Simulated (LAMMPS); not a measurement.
# Quenching a melt: 56MgO–44SiO₂ (mol %) glass

83 atoms are held at 4000 K as a melt and then, over the shaded 123.3 ps, cooled to 300 K at 30 K/ps at fixed volume, with the pair potential of Pedone and co-workers (2006) in LAMMPS; after 10 ps more at zero pressure the cell has 2.62 g/cm³. Dots are single snapshots, and so few atoms make the temperature jump about.

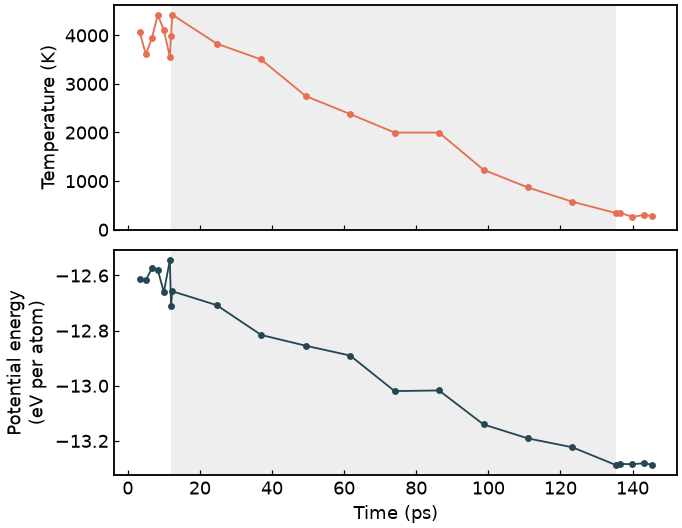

From the melt to the end the potential energy falls by 0.67 eV per atom. Atoms that swing about fixed places lose 3/2 k_B of it for each kelvin, 0.47 eV from the mean 3937 K of the melt to 281 K; the other 0.20 eV goes with the change of structure, and with the wider swings of a melt. 30 K/ps is 3 × 10¹³ K/s, far faster than bulk samples can be quenched.

Unless a measurement is named, the values are calculated.

Measured cost: 31 s on 1 thread of Arm Neoverse V1, shared host (LAMMPS, preparing the cell, Mg19Si15O49, 83 atoms).
